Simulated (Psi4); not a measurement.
# Geometry relaxation, with input and output: GeCl₂ (part 1 of 3)

- system: GeCl₂, SMILES [Cl][Ge][Cl]
- method: PBE0/def2-TZVP, RKS, dispersion D4 (Psi4 1.11)

The geometry was optimised with PBE/def2-SVP.

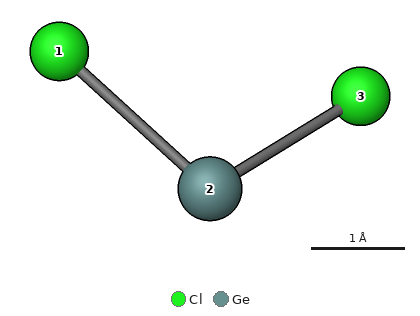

Figure 1. The starting structure (ball-and-stick view, seen at a tilt; atoms are numbered from 1 in the order of the input). Sticks mark near contacts. Bond lengths as drawn: Cl–Ge 2.21 Å.

Input (cl2ge.inp):
```
memory 3300 mb

molecule system {
  0 1
  Cl    -0.090653    -1.744688     0.436371
  Ge    -0.420760     0.020640    -0.855870
  Cl     0.452922     1.627117     0.392496
  symmetry c1
}

set globals {
  basis def2-TZVP
  scf_type df
  geom_maxiter 50
  max_force_g_convergence 0.0002
}

energy_value, wavefunction = optimize("pbe0-d4", return_wfn=True)
print_variables()
```

Run as:
```bash
psi4 cl2ge.inp cl2ge.out -n 2
```

The program's output:
```
Psi4 1.11 release

gradient() will perform analytic gradient computation.

   => Loading Basis Set <=

    Name: DEF2-TZVP
    Role: ORBITAL
    Keyword: BASIS

   => PBE0-D4(BJ,EEQ)ATM: Empirical Dispersion <=

        a1 =       0.400856
        a2 =       5.029288
       alp =      16.000000
        s6 =       1.000000
        s8 =       1.200655
        s9 =       1.000000
        ga =       3.000000
        gc =       2.000000
        wf =       6.000000

         ---------------------------------------------------------
                                   SCF
                              RKS Reference
                        2 Threads,   3147 MiB Core
         ---------------------------------------------------------

  ==> Geometry <==

    Molecular point group: c1
    Full point group: Cs

    Geometry (in Angstrom), charge = 0, multiplicity = 1:

       Center              X                  Y                   Z               Mass
    ------------   -----------------  -----------------  -----------------  -----------------
         CL          -0.623557943742    -1.746228565959    -0.000000000000    34.968852682000
         GE           0.683355491905     0.039049466405     0.000000000000    73.921177761000
         CL          -0.820997393846     1.663681318161    -0.000000000000    34.968852682000

  Running in c1 symmetry.

  Rotational constants: A =      0.23664  B =      0.08264  C =      0.06125 [cm^-1]
  Rotational constants: A =   7094.37569  B =   2477.57205  C =   1836.28530 [MHz]
  Nuclear repulsion =  304.899301320167694

  Charge       = 0
  Multiplicity = 1
  Electrons    = 66
  Nalpha       = 33
  Nbeta        = 33

  ==> Algorithm <==

  SCF Algorithm Type is DF.
  DIIS enabled.
  MOM disabled.
  Fractional occupation disabled.
  Guess Type is SAD.
  Energy threshold   = 1.00e-08
  Density threshold  = 1.00e-08
  Integral threshold = 1.00e-12

  ==> Primary Basis <==

  Basis Set: DEF2-TZVP
    Blend: DEF2-TZVP
    Number of shells: 42
    Number of basis functions: 122
    Number of Cartesian functions: 139
    Spherical Harmonics?: true
    Max angular momentum: 3

  ==> DFT Potential <==

   => LibXC <=

    Version 7.1.2

   => Composite Functional: PBE0-D4BJEEQATM <=

    PBE0-d4bjeeqatm Hyb-GGA Exchange-Correlation Functional

    Deriv               =              1
    GGA                 =           TRUE
    Meta                =          FALSE

    Exchange Hybrid     =           TRUE
    MP2 Hybrid          =          FALSE

   => Exchange Functionals <=

    0.7500   Perdew, Burke & Ernzerhof

   => Exact (HF) Exchange <=

    0.2500               HF

   => Correlation Functionals <=

    1.0000   Perdew, Burke & Ernzerhof

   => LibXC Density Thresholds  <==

    XC_HYB_GGA_XC_PBEH:  1.00E-15

   => Molecular Quadrature <=

    Radial Scheme          =       TREUTLER
    Pruning Scheme         =           NONE
    Nuclear Scheme         =       TREUTLER

    Blocking Scheme        =         OCTREE
    BS radius alpha        =              1
    Pruning alpha          =              1
    Radial Points          =             75
    Spherical Points       =            302
    Total Points           =          62579
    Total Blocks           =            553
    Max Points             =            255
    Max Functions          =            112
    Weights Tolerance      =       1.00E-15

   => Loading Basis Set <=

    Name: (DEF2-TZVP AUX)
    Role: JKFIT
    Keyword: DF_BASIS_SCF

  ==> Integral Setup <==

  DFHelper Memory: AOs need 0.061 GiB; user supplied 2.144 GiB.
  SCF_SUBTYPE=INCORE selected. In-core MEM_DF algorithm will be used.
  Using in-core AOs.

  ==> MemDFJK: Density-Fitted J/K Matrices <==

    J tasked:                   Yes
    K tasked:                   Yes
    wK tasked:                   No
    Memory [MiB]:              2195
    Algorithm:                 Core
    Schwarz Cutoff:           1E-12
    Mask sparsity (%):       4.5284
    Fitting Condition:        1E-10

   => Auxiliary Basis Set <=

  Basis Set: (DEF2-TZVP AUX)
    Blend: DEF2-UNIVERSAL-JKFIT
    Number of shells: 136
    Number of basis functions: 522
    Number of Cartesian functions: 681
    Spherical Harmonics?: true
    Max angular momentum: 5

  Cached 100.0% of DFT collocation blocks in 0.161 [GiB].

  Minimum eigenvalue in the overlap matrix is 8.5941283413E-03.
  Reciprocal condition number of the overlap matrix is 2.2401249182E-03.
    Using symmetric orthogonalization.

  ==> Pre-Iterations <==

  SCF Guess: Superposition of Atomic Densities via on-the-fly atomic UHF (no occupation information).

   -------------------------
    Irrep   Nso     Nmo
   -------------------------
     A        122     122
   -------------------------
    Total     122     122
   -------------------------

  ==> Iterations <==

                           Total Energy        Delta E     RMS |[F,P]|

   @DF-RKS iter SAD: -2993.32942610963482   -2.99333e+03   0.00000e+00
   @DF-RKS iter   1: -2995.50209473637551   -2.17267e+00   2.47523e-02 ADIIS/DIIS
   @DF-RKS iter   2: -2992.84850886125969    2.65359e+00   4.57416e-02 ADIIS/DIIS
   @DF-RKS iter   3: -2996.93203403810685   -4.08353e+00   3.33774e-03 ADIIS/DIIS
   @DF-RKS iter   4: -2996.95726406609583   -2.52300e-02   3.17420e-04 ADIIS/DIIS
   @DF-RKS iter   5: -2996.95760022232434   -3.36156e-04   3.06354e-04 ADIIS/DIIS
   @DF-RKS iter   6: -2996.95836581689036   -7.65595e-04   1.82341e-05 DIIS
   @DF-RKS iter   7: -2996.95836806243551   -2.24555e-06   6.48527e-06 DIIS
   @DF-RKS iter   8: -2996.95836837257184   -3.10136e-07   1.31131e-06 DIIS
   @DF-RKS iter   9: -2996.95836838279729   -1.02254e-08   1.46185e-07 DIIS
   @DF-RKS iter  10: -2996.95836838298055   -1.83263e-10   6.90398e-08 DIIS
   @DF-RKS iter  11: -2996.95836838301602   -3.54703e-11   1.93896e-08 DIIS
   @DF-RKS iter  12: -2996.95836838301693   -9.09495e-13   6.82705e-09 DIIS
  Energy and wave function converged.

  ==> Post-Iterations <==

   Electrons on quadrature grid:
      Ntotal   =   65.9999980262 ; deviation = -1.974e-06

    Orbital Energies [Eh]
    ---------------------

    Doubly Occupied:

       1A   -399.171331     2A   -101.702218     3A   -101.701970
       4A    -49.984845     5A    -44.466905     6A    -44.465221
       7A    -44.464559     8A     -9.528456     9A     -9.528192
      10A     -7.259410    11A     -7.259150    12A     -7.256470
      13A     -7.256205    14A     -7.254950    15A     -7.254686
      16A     -6.351174    17A     -4.508739    18A     -4.503673
      19A     -4.501151    20A     -1.303357    21A     -1.301731
      22A     -1.299482    23A     -1.297746    24A     -1.295310
      25A     -0.850790    26A     -0.828985    27A     -0.535460
      28A     -0.404674    29A     -0.370331    30A     -0.365706
      31A     -0.342153    32A     -0.329639    33A     -0.300569

    Virtual:

      34A     -0.116840    35A     -0.015038    36A     -0.014363
      37A      0.167343    38A      0.178698    39A      0.188385
      40A      0.194645    41A      0.219208    42A      0.224991
      43A      0.245482    44A      0.290410    45A      0.299616
      46A      0.347207    47A      0.357820    48A      0.363748
      49A      0.365964    50A      0.378558    51A      0.402409
      52A      0.429994    53A      0.443006    54A      0.465216
      55A      0.466751    56A      0.537347    57A      0.550840
      58A      0.564237    59A      0.592846    60A      0.600204
      61A      0.651178    62A      0.870080    63A      0.872847
      64A      0.884134    65A      0.915956    66A      0.962742
      67A      1.014076    68A      1.022118    69A      1.078946
      70A      1.132479    71A      1.134601    72A      1.140075
      73A      1.174004    74A      1.264141    75A      1.311628
      76A      1.764533    77A      1.764720    78A      1.772147
      79A      1.779074    80A      1.854297    81A      1.859411
      82A      1.873015    83A      1.873047    84A      1.886184
      85A      1.899851    86A      2.082531    87A      2.088285
      88A      2.090520    89A      2.090899    90A      2.091804
      91A      2.096802    92A      2.100921    93A      2.148418
      94A      2.208359    95A      2.218744    96A      2.229137
      97A      2.233419    98A      2.234498    99A      2.247654
     100A      2.284631   101A      2.298916   102A      2.307033
     103A      2.335157   104A      2.500646   105A      2.643459
     106A      2.658834   107A      2.664274   108A      2.731906
     109A      2.764982   110A      2.854196   111A      3.706073
     112A      3.984035   113A      4.589361   114A      5.233179
     115A     10.742700   116A     10.749137   117A     10.752295
     118A     10.762594   119A     10.979319   120A     10.996377
     121A     24.867362   122A     24.969149

    Final Occupation by Irrep:
              A
    DOCC [    33 ]
    NA   [    33 ]
    NB   [    33 ]

  @DF-RKS Final Energy: -2996.95836838301693

   => Energetics <=

    Nuclear Repulsion Energy =            304.8993013201676945
    One-Electron Energy =               -4773.6711556468835624
    Two-Electron Energy =                1573.7025301533215043
    DFT Exchange-Correlation Energy =    -101.8860430173118630
    Empirical Dispersion Energy =          -0.0030011923111150
    VV10 Nonlocal Energy =                  0.0000000000000000
    Total Energy =                      -2996.9583683830173868

Computation Completed

Properties will be evaluated at   0.000000,   0.000000,   0.000000 [a0]

Properties computed using the SCF density matrix

 Multipole Moments:

 ------------------------------------------------------------------------------------
     Multipole            Electronic (a.u.)      Nuclear  (a.u.)        Total (a.u.)
 ------------------------------------------------------------------------------------

 L = 1.  Multiply by 2.5417464519 to convert [e a0] to [Debye]
 Dipole X            :          5.9413503           -5.0834861            0.8578642
 Dipole Y            :          0.3362804           -0.2904892            0.0457911
 Dipole Z            :          0.0000000           -0.0000000            0.0000000
 Magnitude           :                                                    0.8590855

 ------------------------------------------------------------------------------------

	total time  =          9 seconds =       0.15 minutes

         ------------------------------------------------------------
                                   SCF GRAD
         ------------------------------------------------------------

  ==> Geometry <==

    Molecular point group: c1
    Full point group: Cs

    Geometry (in Angstrom), charge = 0, multiplicity = 1:

       Center              X                  Y                   Z               Mass
    ------------   -----------------  -----------------  -----------------  -----------------
         CL          -0.623557943742    -1.746228565959    -0.000000000000    34.968852682000
         GE           0.683355491905     0.039049466405     0.000000000000    73.921177761000
         CL          -0.820997393846     1.663681318161    -0.000000000000    34.968852682000

  Nuclear repulsion =  304.899301320167694

  ==> Basis Set <==

  Basis Set: DEF2-TZVP
    Blend: DEF2-TZVP
    Number of shells: 42
    Number of basis functions: 122
    Number of Cartesian functions: 139
    Spherical Harmonics?: true
    Max angular momentum: 3

  ==> DFJKGrad: Density-Fitted SCF Gradients <==

    Gradient:                    1
    J tasked:                  Yes
    K tasked:                  Yes
    wK tasked:                  No
    Integrals threads:           2
    Memory [MiB]:             2360
    Schwarz Cutoff:          1E-12
    Fitting Condition:       1E-10

   => Auxiliary Basis Set <=

  Basis Set: (DEF2-TZVP AUX)
    Blend: DEF2-UNIVERSAL-JKFIT
    Number of shells: 136
    Number of basis functions: 522
    Number of Cartesian functions: 681
    Spherical Harmonics?: true
    Max angular momentum: 5

   => Molecular Quadrature <=

    Radial Scheme          =       TREUTLER
    Pruning Scheme         =           NONE
    Nuclear Scheme         =       TREUTLER

    Blocking Scheme        =         OCTREE
    BS radius alpha        =              1
    Pruning alpha          =              1
    Radial Points          =             75
    Spherical Points       =            302
    Total Points           =          62579
    Total Blocks           =            553
    Max Points             =            255
    Max Functions          =            112
    Weights Tolerance      =       1.00E-15

  -Total Gradient:
     Atom            X                  Y                   Z
    ------   -----------------  -----------------  -----------------
       1       -0.004613808930    -0.007465066974    -0.000000000000
       2        0.009990050086     0.000312850077    -0.000000000000
       3       -0.005678562098     0.007139938321     0.000000000000

	total time  =          3 seconds =       0.05 minutes

    			-----------------------------------------

    			 OPTKING 3.0: for geometry optimizations

    			        with contributions from

    			-----------------------------------------

	                            ===> Fragment 1 <==

	 Z (Atomic Numbers)          Masses                          Geom
	      17.000000            34.968853         -1.17835374 -3.29989374 -0.00000000
	      32.000000            73.921178          1.29135473  0.07379280  0.00000000
	      17.000000            34.968853         -1.55146022  3.14390205 -0.00000000

	 - Coordinate -           - BOHR/RAD -       - ANG/DEG -
	 R(1,2)           =         4.181055           2.212519
	 R(2,3)           =         4.184157           2.214160
	 B(1,2,3)         =         1.762702         100.995374
```

The Psi4 run behind this (3 atoms in its input) took 33 s (wall time) on 2 threads of Intel Xeon at 2.5 GHz (Skylake/Cascade Lake). The host was shared, so the time is rough.
